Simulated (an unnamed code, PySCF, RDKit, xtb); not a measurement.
# SiH3S: a search for the lowest isomer, part 2 of 2

Given the formula SiH3S (odd number of electrons) and nothing else, which arrangement of the atoms is the most stable in the gas at 298.15 K, and what are its properties?

xtb, the unnamed code and PySCF; isolated molecules. The steps go on from the part before.

### 12 Density, orbitals and dipole (PBE0/def2-TZVPD)

input.yaml reads:

```yaml
crystal:
  periodic: [false, false, false]
  atoms:
    - {symbol: S, position_ang: [-1.651484, 1.578854, -0.730041]}
    - {symbol: Si, position_ang: [-0.895502, -0.302503, -1.432803]}
    - {symbol: H, position_ang: [-1.812404, -1.429225, -1.119716]}
    - {symbol: H, position_ang: [-0.619643, -0.287390, -2.892928]}
    - {symbol: H, position_ang: [0.382636, -0.481556, -0.688292]}
basis:
  gaussian: {orbitals: def2-TZVPD}
output: {forces: true, orbitals: {seedname: orbitals}}
hamiltonian: {xc: {name: PBE0}}
magnetization: {spin_polarized: true, initial_magnetization: 1}
```

Started as:

```
dft run input.yaml --threads 1 --pin off --max-ram 2610MiB --events-out events.jsonl --progress --plain --runs-dir runs
```

What it wrote (excerpt; [...] marks lines left out):

```text
Warning: RAYON_NUM_THREADS=1 ignored (pool sized by the plan → 1); use --threads N
Functional definition: PBE0
  name "PBE0"
[...]
764 factors; their error is unknown
[...]
mean field -18754.54158274 eV, -689.2166908809 hartree, gradient 1.4e-7 eV, S^2 0.755393; 2 other end points of the search recorded, 0 dependent functions left out
[...]
reference -18754.54162117 eV, -689.2166922933 hartree; 17, 16 occupied and 99, 100 virtual orbitals, 764 factors
Total energy: -18754.54162117 eV, -689.2166922933 hartree
Atom 0 at    -1.651484     1.578854    -0.730041 Å, force     0.127065    -0.321244    -0.121263 eV/Å
Atom 1 at    -0.895502    -0.302503    -1.432803 Å, force    -0.073014     0.215208     0.089038 eV/Å
Atom 2 at    -1.812404    -1.429225    -1.119716 Å, force    -0.007854     0.043310     0.005003 eV/Å
Atom 3 at    -0.619643    -0.287390    -2.892928 Å, force    -0.020496     0.031050     0.024196 eV/Å
Atom 4 at     0.382636    -0.481556    -0.688292 Å, force    -0.025701     0.031676     0.003027 eV/Å
Dipole moment:     0.070757    -0.193150    -0.076762 e Å
```

Wall time 8.4 s (1 thread of Intel Xeon 6975P-C (Granite Rapids), shared host).

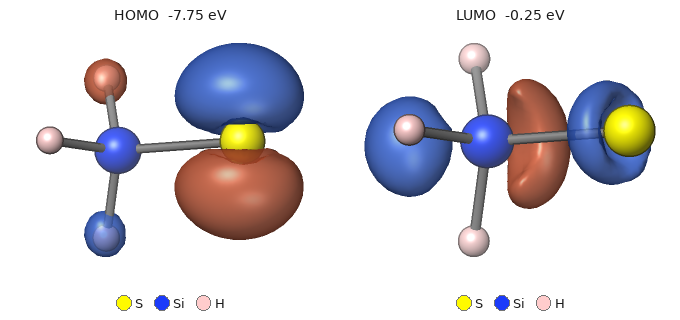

Frontier orbitals of this run (spin up), surfaces at ±0.2 Å^-3/2.

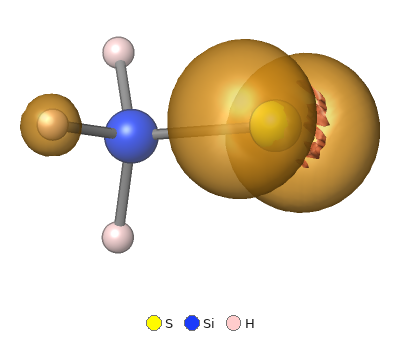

Spin density, surfaces at ±0.03 e/Å³.

### 13 Frequencies after a tight-binding relaxation (GFN2-xTB)

start.xyz reads:

```xyz
5
c634b
S     -1.651484     1.578854    -0.730041
Si    -0.895502    -0.302503    -1.432803
H     -1.812404    -1.429225    -1.119716
H     -0.619643    -0.287390    -2.892928
H      0.382636    -0.481556    -0.688292
```

Started as:

```
xtb start.xyz --gfn 2 --ohess tight --uhf 1
```

What it wrote (excerpt; [...] marks lines left out):

```text
* xtb version 6.7.1
[...]
          :  # basis functions                  23          :
[...]
          :  # electrons                        13          :
[...]
          :  Hamiltonian                  GFN2-xTB          :
[...]
          :  net charge                          0          :
          :  unpaired electrons                  1          :
[...]
   *** convergence criteria satisfied after 16 iterations ***
[...]
   *** GEOMETRY OPTIMIZATION CONVERGED AFTER 9 ITERATIONS ***
[...]
   *** convergence criteria satisfied after 3 iterations ***
[...]
         ::                     SUMMARY                     ::
         :::::::::::::::::::::::::::::::::::::::::::::::::::::
         :: total energy              -6.490514964907 Eh    ::
         :: gradient norm              0.000017799668 Eh/a0 ::
         :: HOMO-LUMO gap              5.128787588808 eV    ::
         ::.................................................::
         :: SCC energy                -6.529823833367 Eh    ::
         :: -> isotropic ES            0.015440776649 Eh    ::
         :: -> anisotropic ES          0.000317393151 Eh    ::
         :: -> anisotropic XC          0.002225571908 Eh    ::
         :: -> dispersion             -0.002358115086 Eh    ::
         :: repulsion energy           0.039308868460 Eh    ::
         :: add. restraining           0.000000000000 Eh    ::
         :: total charge               0.000000000000 e     ::
         :::::::::::::::::::::::::::::::::::::::::::::::::::::
[...]
         7        1.5000           -0.3956290             -10.7656 (HOMO)
         8                         -0.2071496              -5.6368 (LUMO)
[...]
molecular dipole:
                 x           y           z       tot (Debye)
 q only:        0.313      -0.703      -0.242
   full:        0.443      -0.995      -0.343       2.901
molecular quadrupole (traceless):
[...]
          | TOTAL ENERGY               -6.490514964907 Eh   |
          | TOTAL ENTHALPY             -6.461281239633 Eh   |
          | TOTAL FREE ENERGY          -6.490136874932 Eh   |
          | GRADIENT NORM               0.000017788772 Eh/α |
[...]
```

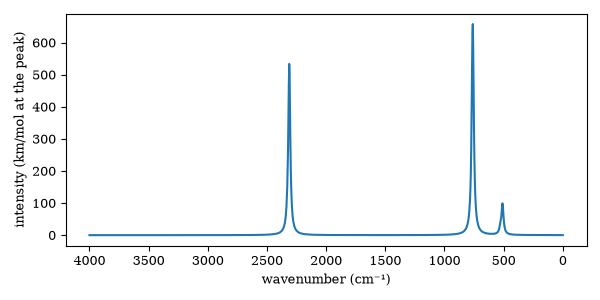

Harmonic infrared spectrum, unscaled, lines broadened by 10 cm⁻¹.

### 14 Electronic excitations (TD-B3LYP/def2-SVPD)

input.py reads:

```python
from pyscf import gto, dft, tdscf

molecule = gto.M(
    atom=[
    ('S', (-1.651484, 1.578854, -0.730041)),
    ('Si', (-0.895502, -0.302503, -1.432803)),
    ('H', (-1.812404, -1.429225, -1.119716)),
    ('H', (-0.619643, -0.287390, -2.892928)),
    ('H', (0.382636, -0.481556, -0.688292)),
],
    verbose=3,
    max_memory=1860,
    basis='def2-svpd',
    spin=1,
)

myscf = dft.UKS(molecule)
myscf.xc = 'b3lyp'
myscf = myscf.density_fit(auxbasis='def2-universal-jkfit')
myscf.grids.level = 2
myscf.max_cycle = 100
myscf.kernel()
if not myscf.converged:
    myscf = myscf.newton().run(myscf.mo_coeff, myscf.mo_occ)

e_tot = myscf.e_tot
print(f'total energy: {e_tot:.8f} hartree')

td = myscf.TDA()
td.nstates = 5
td.kernel()
td.analyze()
roots = td.e * 27.211386
osc = td.oscillator_strength()
print('state   eV      nm      f')
for i, (w, f) in enumerate(zip(roots, osc), 1):
    print('%3d %9.4f %8.1f %9.5f' % (i, w, 1239.842 / w, f))
```

Started as:

```
OMP_NUM_THREADS=1 python input.py
```

What it wrote:

```text
WARN: HOMO -0.283235946761402 >= LUMO -0.283235946761402

converged SCF energy = -689.28900848251  <S^2> = 0.75334154  2S+1 = 2.0033388
total energy: -689.28900848 hartree
Excitation energies (eV)
[0.15228472 2.44677083 4.00905657 4.17745996 5.49199363]

** Excitation energies and oscillator strengths **
state   eV      nm      f
  1    0.1523   8141.6   0.00001
  2    2.4468    506.7   0.00009
  3    4.0091    309.3   0.00190
  4    4.1775    296.8   0.03961
  5    5.4920    225.8   0.00173
```

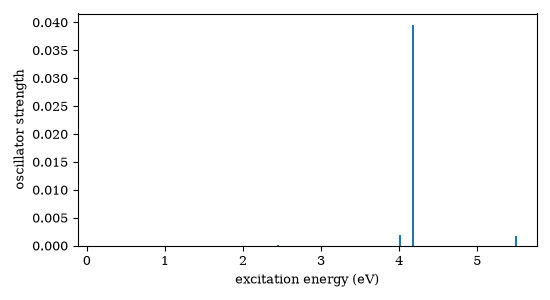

Vertical excitations as sticks.

The roots found:

| excited state | energy (eV) | strength |
| --- | --- | --- |
| 1 | 0.152 | 0.0000 |
| 2 | 2.447 | 0.0001 |
| 3 | 4.009 | 0.0019 |
| 4 | 4.177 | 0.0396 |
| 5 | 5.492 | 0.0017 |

### 15 The cation at the same geometry (PBE0/def2-TZVPD)

Edit input.yaml of step 12 so:

```diff
@@ -10,4 +10,3 @@
   gaussian: {orbitals: def2-TZVPD}
-output: {forces: true, orbitals: {seedname: orbitals}}
-hamiltonian: {xc: {name: PBE0}}
-magnetization: {spin_polarized: true, initial_magnetization: 1}
+total_charge: 1
+hamiltonian: {xc: pbe0}
```

Started as:

```
dft run input.yaml --threads 1 --pin off --max-ram 2610MiB --events-out events.jsonl --progress --plain --runs-dir runs
```

What it wrote:

```text
Warning: RAYON_NUM_THREADS=1 ignored (pool sized by the plan → 1); use --threads N
[... 2 set-up lines as earlier in the session ...]
  parameter a = 0.25
  parameter kappa = 0.804
  parameter beta = 0.06672455060314922
  exchange = (1 - a)*pbe_x(kappa = kappa, mu = beta*pi^2/3) + a*exact_x
  correlation = pbe_c(beta = beta)
764 factors; their error is unknown
mean field evaluation 1: about -18742.4449 eV, gradient 1.7e1 eV
mean field evaluation 2: about -18742.4481 eV, gradient 1.6e1 eV
mean field evaluation 4: about -18743.3192 eV, gradient 1.6e0 eV
mean field evaluation 8: about -18743.3615 eV, gradient 4.0e-2 eV
mean field evaluation 16: about -18743.3615 eV, gradient 1.8e-4 eV
mean field evaluation 32: about -18743.3231 eV, gradient 3.3e0 eV
mean field -18743.36153011 eV, -688.8058315249 hartree, gradient 9.7e-6 eV, S^2 0.000000; 2 other end points of the search recorded, 0 dependent functions left out
reference -18743.36155871 eV, -688.8058325757 hartree; 16, 16 occupied and 100, 100 virtual orbitals, 764 factors
Total energy: -18743.36155871 eV, -688.8058325757 hartree
```

Wall time 2.8 s (1 thread of Intel Xeon 6975P-C (Granite Rapids), shared host).

Difference from the parent: 11.18 eV. Only this spin of the product was run; a higher spin can lie lower.

### 16 The anion at the same geometry (PBE0/def2-TZVPD)

Edit input.yaml of step 15 so:

```diff
@@ -10,3 +10,4 @@
   gaussian: {orbitals: def2-TZVPD}
-total_charge: 1
+total_charge: -1
 hamiltonian: {xc: pbe0}
+scf: {lower_state_search: off}
```

Started as:

```
dft run input.yaml --threads 1 --pin off --max-ram 2610MiB --events-out events.jsonl --progress --plain --runs-dir runs
```

What it wrote (excerpt; [...] marks lines left out):

```text
Warning: RAYON_NUM_THREADS=1 ignored (pool sized by the plan → 1); use --threads N
[... 2 set-up lines as earlier in the session ...]
[...]
764 factors; their error is unknown
[...]
mean field -18757.18045550 eV, -689.3136676662 hartree, gradient 2.5e-6 eV, S^2 0.000000; 0 other end points of the search recorded, 0 dependent functions left out
reference -18757.18049352 eV, -689.3136690633 hartree; 17, 17 occupied and 99, 99 virtual orbitals, 764 factors
Total energy: -18757.18049352 eV, -689.3136690633 hartree
Checks for a lower state left out: stability, starts, cluster_reference, orbital_swaps, neighbouring_geometries, increment
```

Wall time 0.76 s (1 thread of Intel Xeon 6975P-C (Granite Rapids), shared host).

Parent less the species with the added electron: 2.64 eV.

### 17 The quartet at the same geometry (PBE0/def2-TZVPD)

Edit input.yaml of step 16 so:

```diff
@@ -9,5 +9,8 @@
 basis:
-  gaussian: {orbitals: def2-TZVPD}
-total_charge: -1
-hamiltonian: {xc: pbe0}
-scf: {lower_state_search: off}
+  gaussian:
+    orbitals: def2-TZVPD
+hamiltonian:
+  xc: {name: PBE0}
+magnetization:
+  spin_polarized: true
+  initial_magnetization: 3
```

Started as:

```
dft run input.yaml --threads 1 --pin off --max-ram 2610MiB --events-out events.jsonl --progress --plain --runs-dir runs
```

What it wrote (excerpt; [...] marks lines left out):

```text
Warning: RAYON_NUM_THREADS=1 ignored (pool sized by the plan → 1); use --threads N
[... 7 set-up lines as earlier in the session ...]
764 factors; their error is unknown
mean field evaluation 1: about -18747.4569 eV, gradient 1.3e1 eV
mean field evaluation 2: about -18739.8740 eV, gradient 3.3e1 eV
mean field evaluation 4: about -18749.0425 eV, gradient 1.6e0 eV
mean field evaluation 8: about -18749.0633 eV, gradient 6.2e-2 eV
mean field evaluation 16: about -18749.0968 eV, gradient 3.8e-4 eV
mean field -18749.09682332 eV, -689.0165996627 hartree, gradient 6.2e-5 eV, S^2 3.756532; 4 other end points of the search recorded, 0 dependent functions left out
reference -18749.09686620 eV, -689.0166012386 hartree; 18, 15 occupied and 98, 101 virtual orbitals, 764 factors
Total energy: -18749.09686620 eV, -689.0166012386 hartree
```

It took 2.9 s on 1 thread of Intel Xeon 6975P-C (Granite Rapids), shared host.

It lies 5.44 eV above the doublet.

### 18 Stability of the SCF solution (PBE0/def2-SVP)

run.py reads:

```python
from pyscf import gto, dft

mol = gto.M(
    atom='''
S   -1.651484   1.578854  -0.730041
Si  -0.895502  -0.302503  -1.432803
H   -1.812404  -1.429225  -1.119716
H   -0.619643  -0.287390  -2.892928
H    0.382636  -0.481556  -0.688292
''',
    max_memory=1860,
    verbose=3,
    spin=1,
    basis='def2-svp',
)

calc0 = dft.UKS(mol)
calc0.xc = 'pbe0'
calc0 = calc0.density_fit(auxbasis='def2-universal-jkfit')
calc0.grids.level = 3
calc0.max_cycle = 100
calc0.kernel()
if not calc0.converged:
    calc0 = calc0.newton().run(calc0.mo_coeff, calc0.mo_occ)

e_final = calc0.e_tot
print(f'total energy: {e_final:.8f} hartree')
mo_i, mo_e, stable_i, stable_e = calc0.stability(internal=True, external=True, return_status=True)
print('stable: internal', stable_i, 'external', stable_e)
```

Started as:

```
OMP_NUM_THREADS=1 python run.py
```

What it wrote:

```text
WARN: HOMO -0.285480467060515 >= LUMO -0.285480467060515

converged SCF energy = -688.97484622282  <S^2> = 0.75352018  2S+1 = 2.0035171
total energy: -688.97484622 hartree
<class 'pyscf.df.df_jk.DFUKS'> wavefunction is stable in the internal stability analysis
<class 'pyscf.df.df_jk.DFUKS'> wavefunction is stable in the real -> complex stability analysis
<class 'pyscf.df.df_jk.DFUKS'> wavefunction has an UHF/UKS -> GHF/GKS instability
stable: internal True external False
```

The stability test raises a flag; for an open shell a flag towards a general spinor solution can be the free rotation of the spin.

### 19 Summary of results

What follows sums up all 2 parts.

```
                                               quantity                                                                    value
                                 lowest structure found                                                   [SiH3][S], doublet, Cs
                                          next finalist                               [SiH2]S, doublet, 1.2 kcal/mol higher in G
              share at equilibrium, among the finalists                                                                   88.3 %
                                                 funnel  22 starts, 11 minima at GFN2-xTB, 5 screening runs, 3 relaxed, 2 ranked
harmonic wavenumbers, lowest and highest (B3LYP/6-31G*)                                                        434 and 2257 cm⁻¹
                    rotational constants, same geometry                                               2.848, 0.2116, 0.2116 cm⁻¹
                        dipole moment (PBE0/def2-TZVPD)                                                                   1.05 D
   HOMO energy (highest over α and β) (PBE0/def2-TZVPD)                                                                 -7.41 eV
    LUMO energy (lowest over α and β) (PBE0/def2-TZVPD)                                                                 -4.63 eV
                 lowest excitation (TD-B3LYP/def2-SVPD)                                                      0.15 eV (f = 0.000)
           strongest of the states computed, same level                                                      4.18 eV (f = 0.040)
     vertical ionisation energy (to the singlet cation)                                                                 11.18 eV
                             vertical electron affinity                                                                  2.64 eV
                          vertical quartet less doublet                                                                 +5.44 eV
```

What this shows: The search ends on `[SiH3][S]`. Its margin of 1.2 kcal/mol is inside the likely error of CCSD(T)/def2-TZVP with harmonic terms (about 2 kcal/mol), so the order of the first two is not settled. GFN2-xTB, HF/STO-3G, B3LYP/6-31G* and HF/def2-TZVP already put its bonding pattern lowest among the structures in one piece; r2SCAN-D4/def2-SVP and MP2/def2-TZVP favour the doublet [SiH2]S. 2 minima inside the window were never screened. The stability test raises a flag; for an open shell a flag towards a general spinor solution can be the free rotation of the spin. The search is not exhaustive (a finite list of starts, one conformer a finalist), so a lower isomer can't be ruled out.
